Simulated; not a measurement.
## Molecular dynamics, with input and output: AlH$_{2}$F (part 1 of 3)

- system: AlH$_{2}$F
- method: RKS PBE/6-31G*

It belongs to a series of runs on one base structure; here: dynamics from the highest image of the converged band. Figures and captions count atoms from 1; the log counts them from 0 in places.

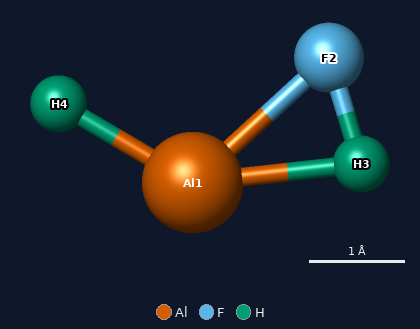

**Figure 1.** The starting structure (ball-and-stick view, seen on its broad side; atoms are numbered from 1 in the order of the input). Sticks mark near contacts. Bond lengths as drawn: Al–F 1.95 Å, Al–H 1.64 to 1.79 Å and F–H 1.17 Å.

Input file
```yaml
crystal:
  periodic: [false, false, false]
  atoms:
    - { symbol: Al, position_ang: [0.242168, 0.0, -0.488237] }
    - { symbol: F, position_ang: [0.988047, 0.0, 1.311204] }
    - { symbol: H, position_ang: [1.770175, 0.0, 0.435905] }
    - { symbol: H, position_ang: [-1.388291, 0.0, -0.32807] }
basis:
  gaussian: { orbitals: "6-31G*" }
hamiltonian:
  xc: pbe
md:
  timestep: 0.5
  n_steps: 200
  ensemble: nve
  temperature: 300.0
  initial_velocities: maxwell_boltzmann
  seed: 8849
```

Run on 1 thread of Arm Neoverse V2, 24 GiB of memory available, shared host.

Run as:
```bash
dft run input.yaml --threads 1 --pin off --max-ram 2048MiB --backend cpu --events-out ev --progress --plain --runs-dir out
```

What the program printed
```
Engine: dft, aarch64-unknown-linux-gnu
Functional definition: PBE
  parameter kappa = 0.804
  parameter beta = 0.06672455060314922
  exchange = pbe_x(kappa = kappa, mu = beta*pi^2/3)
  correlation = pbe_c(beta = beta)
424 factors; their error is unknown
mean field evaluation 1: about -9336.0826 eV, gradient 2.8e1 eV
mean field evaluation 2: about -9323.8057 eV, gradient 8.9e1 eV
mean field evaluation 4: about -9337.3900 eV, gradient 6.8e0 eV
mean field evaluation 8: about -9337.5804 eV, gradient 7.8e-2 eV
mean field -9337.58037636 eV, -343.1497495921 hartree, gradient 3.9e-5 eV, S^2 0.000000; 0 other end points of the search recorded, 0 dependent functions left out
the calculation of the forces begins
reference -9337.58041415 eV, -343.1497509807 hartree; 12, 12 occupied and 26, 26 virtual orbitals, 424 factors
md step     0: t =     0.00 fs  T =   300.0 K  F+E_penalty+E_count = -9337.58037636 eV  E_kin = 0.077556 eV  conserved = -9337.50282036 eV  (25 SCF iters)
these checks for a lower state are left out or cut short: starts, cluster_reference, orbital_swaps, neighbouring_geometries, increment
424 factors; their error is unknown
mean field evaluation 16: about -9337.5913 eV, gradient 5.1e-1 eV
mean field -9337.57931996 eV, -343.1497107700 hartree, gradient 2.2e-5 eV, S^2 0.000000; 0 other end points of the search recorded, 0 dependent functions left out
the calculation of the forces begins
reference -9337.57935778 eV, -343.1497121599 hartree; 12, 12 occupied and 26, 26 virtual orbitals, 424 factors
md step     1: t =     0.50 fs  T =   295.9 K  F+E_penalty+E_count = -9337.57931996 eV  E_kin = 0.076500 eV  conserved = -9337.50281955 eV  (26 SCF iters)
[... from here on the SCF iterations and repeated set-up lines of each step are left out, up to the last step ...]
md step     2: t =     1.00 fs  T =   284.8 K  F+E_penalty+E_count = -9337.57643631 eV  E_kin = 0.073634 eV  conserved = -9337.50280208 eV  (26 SCF iters)
md step     3: t =     1.50 fs  T =   267.9 K  F+E_penalty+E_count = -9337.57203408 eV  E_kin = 0.069267 eV  conserved = -9337.50276748 eV  (27 SCF iters)
md step     4: t =     2.00 fs  T =   247.5 K  F+E_penalty+E_count = -9337.56668908 eV  E_kin = 0.063971 eV  conserved = -9337.50271789 eV  (25 SCF iters)
md step     5: t =     2.50 fs  T =   226.5 K  F+E_penalty+E_count = -9337.56120757 eV  E_kin = 0.058549 eV  conserved = -9337.50265824 eV  (25 SCF iters)
md step     6: t =     3.00 fs  T =   208.7 K  F+E_penalty+E_count = -9337.55654466 eV  E_kin = 0.053948 eV  conserved = -9337.50259631 eV  (26 SCF iters)
md step     7: t =     3.50 fs  T =   197.8 K  F+E_penalty+E_count = -9337.55368298 eV  E_kin = 0.051142 eV  conserved = -9337.50254114 eV  (25 SCF iters)
md step     8: t =     4.00 fs  T =   197.2 K  F+E_penalty+E_count = -9337.55349287 eV  E_kin = 0.050992 eV  conserved = -9337.50250116 eV  (26 SCF iters)
md step     9: t =     4.50 fs  T =   209.3 K  F+E_penalty+E_count = -9337.55660286 eV  E_kin = 0.054121 eV  conserved = -9337.50248212 eV  (26 SCF iters)
md step    10: t =     5.00 fs  T =   235.3 K  F+E_penalty+E_count = -9337.56331239 eV  E_kin = 0.060827 eV  conserved = -9337.50248547 eV  (27 SCF iters)
md step    11: t =     5.50 fs  T =   274.9 K  F+E_penalty+E_count = -9337.57357051 eV  E_kin = 0.071063 eV  conserved = -9337.50250789 eV  (27 SCF iters)
md step    12: t =     6.00 fs  T =   326.8 K  F+E_penalty+E_count = -9337.58702804 eV  E_kin = 0.084486 eV  conserved = -9337.50254199 eV  (27 SCF iters)
md step    13: t =     6.50 fs  T =   389.0 K  F+E_penalty+E_count = -9337.60315141 eV  E_kin = 0.100573 eV  conserved = -9337.50257824 eV  (26 SCF iters)
md step    14: t =     7.00 fs  T =   459.4 K  F+E_penalty+E_count = -9337.62137131 eV  E_kin = 0.118764 eV  conserved = -9337.50260700 eV  (26 SCF iters)
md step    15: t =     7.50 fs  T =   536.2 K  F+E_penalty+E_count = -9337.64123364 eV  E_kin = 0.138613 eV  conserved = -9337.50262045 eV  (26 SCF iters)
md step    16: t =     8.00 fs  T =   618.6 K  F+E_penalty+E_count = -9337.66252440 eV  E_kin = 0.159911 eV  conserved = -9337.50261389 eV  (26 SCF iters)
md step    17: t =     8.50 fs  T =   707.0 K  F+E_penalty+E_count = -9337.68534985 eV  E_kin = 0.182765 eV  conserved = -9337.50258528 eV  (26 SCF iters)
md step    18: t =     9.00 fs  T =   803.2 K  F+E_penalty+E_count = -9337.71016918 eV  E_kin = 0.207633 eV  conserved = -9337.50253590 eV  (26 SCF iters)
md step    19: t =     9.50 fs  T =   910.2 K  F+E_penalty+E_count = -9337.73778185 eV  E_kin = 0.235313 eV  conserved = -9337.50246874 eV  (25 SCF iters)
md step    20: t =    10.00 fs  T =  1032.4 K  F+E_penalty+E_count = -9337.76928399 eV  E_kin = 0.266896 eV  conserved = -9337.50238841 eV  (26 SCF iters)
md step    21: t =    10.50 fs  T =  1174.8 K  F+E_penalty+E_count = -9337.80600305 eV  E_kin = 0.303703 eV  conserved = -9337.50229977 eV  (26 SCF iters)
md step    22: t =    11.00 fs  T =  1343.1 K  F+E_penalty+E_count = -9337.84942277 eV  E_kin = 0.347215 eV  conserved = -9337.50220802 eV  (27 SCF iters)
md step    23: t =    11.50 fs  T =  1543.3 K  F+E_penalty+E_count = -9337.90110334 eV  E_kin = 0.398985 eV  conserved = -9337.50211836 eV  (26 SCF iters)
md step    24: t =    12.00 fs  T =  1781.5 K  F+E_penalty+E_count = -9337.96260038 eV  E_kin = 0.460564 eV  conserved = -9337.50203656 eV  (27 SCF iters)
md step    25: t =    12.50 fs  T =  2063.3 K  F+E_penalty+E_count = -9338.03537834 eV  E_kin = 0.533409 eV  conserved = -9337.50196916 eV  (27 SCF iters)
md step    26: t =    13.00 fs  T =  2393.6 K  F+E_penalty+E_count = -9338.12071476 eV  E_kin = 0.618791 eV  conserved = -9337.50192380 eV  (25 SCF iters)
md step    27: t =    13.50 fs  T =  2776.1 K  F+E_penalty+E_count = -9338.21958851 eV  E_kin = 0.717678 eV  conserved = -9337.50191058 eV  (25 SCF iters)
md step    28: t =    14.00 fs  T =  3212.9 K  F+E_penalty+E_count = -9338.33254017 eV  E_kin = 0.830598 eV  conserved = -9337.50194186 eV  (25 SCF iters)
md step    29: t =    14.50 fs  T =  3703.7 K  F+E_penalty+E_count = -9338.45950830 eV  E_kin = 0.957479 eV  conserved = -9337.50202977 eV  (25 SCF iters)
md step    30: t =    15.00 fs  T =  4245.2 K  F+E_penalty+E_count = -9338.59965916 eV  E_kin = 1.097472 eV  conserved = -9337.50218730 eV  (25 SCF iters)
md step    31: t =    15.50 fs  T =  4830.6 K  F+E_penalty+E_count = -9338.75122145 eV  E_kin = 1.248799 eV  conserved = -9337.50242242 eV  (25 SCF iters)
md step    32: t =    16.00 fs  T =  5448.9 K  F+E_penalty+E_count = -9338.91138642 eV  E_kin = 1.408653 eV  conserved = -9337.50273295 eV  (25 SCF iters)
md step    33: t =    16.50 fs  T =  6085.5 K  F+E_penalty+E_count = -9339.07633183 eV  E_kin = 1.573226 eV  conserved = -9337.50310552 eV  (25 SCF iters)
md step    34: t =    17.00 fs  T =  6722.5 K  F+E_penalty+E_count = -9339.24140840 eV  E_kin = 1.737896 eV  conserved = -9337.50351192 eV  (25 SCF iters)
md step    35: t =    17.50 fs  T =  7340.2 K  F+E_penalty+E_count = -9339.40150696 eV  E_kin = 1.897588 eV  conserved = -9337.50391873 eV  (25 SCF iters)
md step    36: t =    18.00 fs  T =  7919.0 K  F+E_penalty+E_count = -9339.55151231 eV  E_kin = 2.047220 eV  conserved = -9337.50429223 eV  (25 SCF iters)
md step    37: t =    18.50 fs  T =  8441.0 K  F+E_penalty+E_count = -9339.68676451 eV  E_kin = 2.182161 eV  conserved = -9337.50460326 eV  (25 SCF iters)
md step    38: t =    19.00 fs  T =  8891.5 K  F+E_penalty+E_count = -9339.80346496 eV  E_kin = 2.298636 eV  conserved = -9337.50482930 eV  (25 SCF iters)
md step    39: t =    19.50 fs  T =  9260.5 K  F+E_penalty+E_count = -9339.89897445 eV  E_kin = 2.394013 eV  conserved = -9337.50496164 eV  (23 SCF iters)
md step    40: t =    20.00 fs  T =  9542.5 K  F+E_penalty+E_count = -9339.97193741 eV  E_kin = 2.466935 eV  conserved = -9337.50500238 eV  (23 SCF iters)
md step    41: t =    20.50 fs  T =  9737.2 K  F+E_penalty+E_count = -9340.02223438 eV  E_kin = 2.517268 eV  conserved = -9337.50496683 eV  (23 SCF iters)
md step    42: t =    21.00 fs  T =  9847.9 K  F+E_penalty+E_count = -9340.05076486 eV  E_kin = 2.545887 eV  conserved = -9337.50487756 eV  (23 SCF iters)
md step    43: t =    21.50 fs  T =  9880.7 K  F+E_penalty+E_count = -9340.05911860 eV  E_kin = 2.554357 eV  conserved = -9337.50476118 eV  (23 SCF iters)
md step    44: t =    22.00 fs  T =  9842.8 K  F+E_penalty+E_count = -9340.04919846 eV  E_kin = 2.544557 eV  conserved = -9337.50464180 eV  (24 SCF iters)
md step    45: t =    22.50 fs  T =  9741.4 K  F+E_penalty+E_count = -9340.02287722 eV  E_kin = 2.518340 eV  conserved = -9337.50453724 eV  (24 SCF iters)
md step    46: t =    23.00 fs  T =  9582.6 K  F+E_penalty+E_count = -9339.98175279 eV  E_kin = 2.477297 eV  conserved = -9337.50445540 eV  (24 SCF iters)
md step    47: t =    23.50 fs  T =  9371.2 K  F+E_penalty+E_count = -9339.92704536 eV  E_kin = 2.422650 eV  conserved = -9337.50439543 eV  (23 SCF iters)
md step    48: t =    24.00 fs  T =  9110.6 K  F+E_penalty+E_count = -9339.85963155 eV  E_kin = 2.355283 eV  conserved = -9337.50434860 eV  (23 SCF iters)
md step    49: t =    24.50 fs  T =  8803.5 K  F+E_penalty+E_count = -9339.78018811 eV  E_kin = 2.275885 eV  conserved = -9337.50430283 eV  (23 SCF iters)
md step    50: t =    25.00 fs  T =  8452.5 K  F+E_penalty+E_count = -9339.68939042 eV  E_kin = 2.185145 eV  conserved = -9337.50424522 eV  (23 SCF iters)
md step    51: t =    25.50 fs  T =  8061.1 K  F+E_penalty+E_count = -9339.58811580 eV  E_kin = 2.083951 eV  conserved = -9337.50416495 eV  (25 SCF iters)
md step    52: t =    26.00 fs  T =  7634.1 K  F+E_penalty+E_count = -9339.47761360 eV  E_kin = 1.973559 eV  conserved = -9337.50405479 eV  (25 SCF iters)
md step    53: t =    26.50 fs  T =  7178.2 K  F+E_penalty+E_count = -9339.35961833 eV  E_kin = 1.855707 eV  conserved = -9337.50391182 eV  (25 SCF iters)
md step    54: t =    27.00 fs  T =  6702.2 K  F+E_penalty+E_count = -9339.23639606 eV  E_kin = 1.732659 eV  conserved = -9337.50373685 eV  (25 SCF iters)
md step    55: t =    27.50 fs  T =  6216.9 K  F+E_penalty+E_count = -9339.11073127 eV  E_kin = 1.607197 eV  conserved = -9337.50353416 eV  (25 SCF iters)
md step    56: t =    28.00 fs  T =  5734.8 K  F+E_penalty+E_count = -9338.98586214 eV  E_kin = 1.482553 eV  conserved = -9337.50330933 eV  (25 SCF iters)
md step    57: t =    28.50 fs  T =  5269.7 K  F+E_penalty+E_count = -9338.86538181 eV  E_kin = 1.362311 eV  conserved = -9337.50307096 eV  (25 SCF iters)
md step    58: t =    29.00 fs  T =  4836.3 K  F+E_penalty+E_count = -9338.75310058 eV  E_kin = 1.250271 eV  conserved = -9337.50282975 eV  (24 SCF iters)
md step    59: t =    29.50 fs  T =  4449.5 K  F+E_penalty+E_count = -9338.65287224 eV  E_kin = 1.150274 eV  conserved = -9337.50259849 eV  (23 SCF iters)
md step    60: t =    30.00 fs  T =  4123.5 K  F+E_penalty+E_count = -9338.56838912 eV  E_kin = 1.065997 eV  conserved = -9337.50239179 eV  (25 SCF iters)
md step    61: t =    30.50 fs  T =  3871.0 K  F+E_penalty+E_count = -9338.50295290 eV  E_kin = 1.000728 eV  conserved = -9337.50222461 eV  (25 SCF iters)
md step    62: t =    31.00 fs  T =  3702.3 K  F+E_penalty+E_count = -9338.45924066 eV  E_kin = 0.957129 eV  conserved = -9337.50211154 eV  (25 SCF iters)
md step    63: t =    31.50 fs  T =  3624.6 K  F+E_penalty+E_count = -9338.43908399 eV  E_kin = 0.937019 eV  conserved = -9337.50206484 eV  (25 SCF iters)
md step    64: t =    32.00 fs  T =  3640.7 K  F+E_penalty+E_count = -9338.44328010 eV  E_kin = 0.941186 eV  conserved = -9337.50209436 eV  (25 SCF iters)
md step    65: t =    32.50 fs  T =  3749.2 K  F+E_penalty+E_count = -9338.47144511 eV  E_kin = 0.969238 eV  conserved = -9337.50220699 eV  (25 SCF iters)
md step    66: t =    33.00 fs  T =  3943.6 K  F+E_penalty+E_count = -9338.52191506 eV  E_kin = 1.019507 eV  conserved = -9337.50240834 eV  (25 SCF iters)
md step    67: t =    33.50 fs  T =  4212.3 K  F+E_penalty+E_count = -9338.59167795 eV  E_kin = 1.088975 eV  conserved = -9337.50270314 eV  (24 SCF iters)
md step    68: t =    34.00 fs  T =  4538.3 K  F+E_penalty+E_count = -9338.67632558 eV  E_kin = 1.173229 eV  conserved = -9337.50309696 eV  (24 SCF iters)
md step    69: t =    34.50 fs  T =  4898.7 K  F+E_penalty+E_count = -9338.77001148 eV  E_kin = 1.266415 eV  conserved = -9337.50359649 eV  (23 SCF iters)
md step    70: t =    35.00 fs  T =  5265.4 K  F+E_penalty+E_count = -9338.86542537 eV  E_kin = 1.361223 eV  conserved = -9337.50420194 eV  (24 SCF iters)
md step    71: t =    35.50 fs  T =  5605.0 K  F+E_penalty+E_count = -9338.95388831 eV  E_kin = 1.448993 eV  conserved = -9337.50489534 eV  (24 SCF iters)
md step    72: t =    36.00 fs  T =  5880.1 K  F+E_penalty+E_count = -9339.02575069 eV  E_kin = 1.520127 eV  conserved = -9337.50562320 eV  (24 SCF iters)
md step    73: t =    36.50 fs  T =  6054.1 K  F+E_penalty+E_count = -9339.07137359 eV  E_kin = 1.565112 eV  conserved = -9337.50626140 eV  (24 SCF iters)
md step    74: t =    37.00 fs  T =  6098.1 K  F+E_penalty+E_count = -9339.08310140 eV  E_kin = 1.576492 eV  conserved = -9337.50660896 eV  (24 SCF iters)
md step    75: t =    37.50 fs  T =  6002.9 K  F+E_penalty+E_count = -9339.05828734 eV  E_kin = 1.551868 eV  conserved = -9337.50641976 eV  (24 SCF iters)
md step    76: t =    38.00 fs  T =  5791.7 K  F+E_penalty+E_count = -9339.00278148 eV  E_kin = 1.497270 eV  conserved = -9337.50551195 eV  (24 SCF iters)
md step    77: t =    38.50 fs  T =  5528.1 K  F+E_penalty+E_count = -9338.93311219 eV  E_kin = 1.429135 eV  conserved = -9337.50397713 eV  (24 SCF iters)
md step    78: t =    39.00 fs  T =  5307.9 K  F+E_penalty+E_count = -9338.87451209 eV  E_kin = 1.372202 eV  conserved = -9337.50230972 eV  (23 SCF iters)
md step    79: t =    39.50 fs  T =  5229.2 K  F+E_penalty+E_count = -9338.85313147 eV  E_kin = 1.351853 eV  conserved = -9337.50127818 eV  (24 SCF iters)
md step    80: t =    40.00 fs  T =  5350.5 K  F+E_penalty+E_count = -9338.88466784 eV  E_kin = 1.383202 eV  conserved = -9337.50146595 eV  (23 SCF iters)
md step    81: t =    40.50 fs  T =  5659.8 K  F+E_penalty+E_count = -9338.96600282 eV  E_kin = 1.463175 eV  conserved = -9337.50282804 eV  (23 SCF iters)
md step    82: t =    41.00 fs  T =  6077.8 K  F+E_penalty+E_count = -9339.07594566 eV  E_kin = 1.571232 eV  conserved = -9337.50471378 eV  (24 SCF iters)
md step    83: t =    41.50 fs  T =  6492.2 K  F+E_penalty+E_count = -9339.18469601 eV  E_kin = 1.678357 eV  conserved = -9337.50633873 eV  (23 SCF iters)
md step    84: t =    42.00 fs  T =  6801.3 K  F+E_penalty+E_count = -9339.26548690 eV  E_kin = 1.758263 eV  conserved = -9337.50722353 eV  (24 SCF iters)
md step    85: t =    42.50 fs  T =  6942.2 K  F+E_penalty+E_count = -9339.30202165 eV  E_kin = 1.794700 eV  conserved = -9337.50732187 eV  (24 SCF iters)
md step    86: t =    43.00 fs  T =  6896.5 K  F+E_penalty+E_count = -9339.28973858 eV  E_kin = 1.782892 eV  conserved = -9337.50684662 eV  (25 SCF iters)
md step    87: t =    43.50 fs  T =  6680.2 K  F+E_penalty+E_count = -9339.23304248 eV  E_kin = 1.726970 eV  conserved = -9337.50607205 eV  (24 SCF iters)
md step    88: t =    44.00 fs  T =  6328.9 K  F+E_penalty+E_count = -9339.14137816 eV  E_kin = 1.636154 eV  conserved = -9337.50522432 eV  (24 SCF iters)
md step    89: t =    44.50 fs  T =  5885.1 K  F+E_penalty+E_count = -9339.02586034 eV  E_kin = 1.521422 eV  conserved = -9337.50443879 eV  (25 SCF iters)
md step    90: t =    45.00 fs  T =  5389.8 K  F+E_penalty+E_count = -9338.89714000 eV  E_kin = 1.393362 eV  conserved = -9337.50377808 eV  (25 SCF iters)
md step    91: t =    45.50 fs  T =  4878.1 K  F+E_penalty+E_count = -9338.76433876 eV  E_kin = 1.261077 eV  conserved = -9337.50326128 eV  (26 SCF iters)
md step    92: t =    46.00 fs  T =  4378.0 K  F+E_penalty+E_count = -9338.63468121 eV  E_kin = 1.131804 eV  conserved = -9337.50287714 eV  (26 SCF iters)
md step    93: t =    46.50 fs  T =  3910.5 K  F+E_penalty+E_count = -9338.51356096 eV  E_kin = 1.010954 eV  conserved = -9337.50260714 eV  (27 SCF iters)
md step    94: t =    47.00 fs  T =  3490.4 K  F+E_penalty+E_count = -9338.40476533 eV  E_kin = 0.902334 eV  conserved = -9337.50243112 eV  (26 SCF iters)
md step    95: t =    47.50 fs  T =  3127.1 K  F+E_penalty+E_count = -9338.31074669 eV  E_kin = 0.808417 eV  conserved = -9337.50233005 eV  (25 SCF iters)
md step    96: t =    48.00 fs  T =  2826.1 K  F+E_penalty+E_count = -9338.23288360 eV  E_kin = 0.730595 eV  conserved = -9337.50228882 eV  (26 SCF iters)
md step    97: t =    48.50 fs  T =  2589.4 K  F+E_penalty+E_count = -9338.17169828 eV  E_kin = 0.669403 eV  conserved = -9337.50229535 eV  (25 SCF iters)
md step    98: t =    49.00 fs  T =  2416.4 K  F+E_penalty+E_count = -9338.12703469 eV  E_kin = 0.624695 eV  conserved = -9337.50233998 eV  (27 SCF iters)
md step    99: t =    49.50 fs  T =  2304.6 K  F+E_penalty+E_count = -9338.09821127 eV  E_kin = 0.595798 eV  conserved = -9337.50241334 eV  (27 SCF iters)
md step   100: t =    50.00 fs  T =  2250.0 K  F+E_penalty+E_count = -9338.08417174 eV  E_kin = 0.581667 eV  conserved = -9337.50250470 eV  (28 SCF iters)
md step   101: t =    50.50 fs  T =  2247.6 K  F+E_penalty+E_count = -9338.08366022 eV  E_kin = 0.581060 eV  conserved = -9337.50260001 eV  (27 SCF iters)
md step   102: t =    51.00 fs  T =  2292.9 K  F+E_penalty+E_count = -9338.09544844 eV  E_kin = 0.592768 eV  conserved = -9337.50268010 eV  (27 SCF iters)
md step   103: t =    51.50 fs  T =  2382.5 K  F+E_penalty+E_count = -9338.11863522 eV  E_kin = 0.615915 eV  conserved = -9337.50272046 eV  (26 SCF iters)
md step   104: t =    52.00 fs  T =  2515.5 K  F+E_penalty+E_count = -9338.15301244 eV  E_kin = 0.650317 eV  conserved = -9337.50269504 eV  (26 SCF iters)
md step   105: t =    52.50 fs  T =  2695.6 K  F+E_penalty+E_count = -9338.19943967 eV  E_kin = 0.696856 eV  conserved = -9337.50258409 eV  (26 SCF iters)
md step   106: t =    53.00 fs  T =  2931.0 K  F+E_penalty+E_count = -9338.26010221 eV  E_kin = 0.757715 eV  conserved = -9337.50238723 eV  (26 SCF iters)
md step   107: t =    53.50 fs  T =  3235.0 K  F+E_penalty+E_count = -9338.33846077 eV  E_kin = 0.836323 eV  conserved = -9337.50213785 eV  (25 SCF iters)
md step   108: t =    54.00 fs  T =  3623.6 K  F+E_penalty+E_count = -9338.43868977 eV  E_kin = 0.936778 eV  conserved = -9337.50191138 eV  (25 SCF iters)
md step   109: t =    54.50 fs  T =  4110.7 K  F+E_penalty+E_count = -9338.56450530 eV  E_kin = 1.062687 eV  conserved = -9337.50181788 eV  (25 SCF iters)
```

Time and hardware: the PBE/6-31G* dynamics run behind this (4 atoms in its input) needed 1.8 min of wall time on one thread of Arm Neoverse V2. The machine was shared, so the time is rough. The program was a development build.
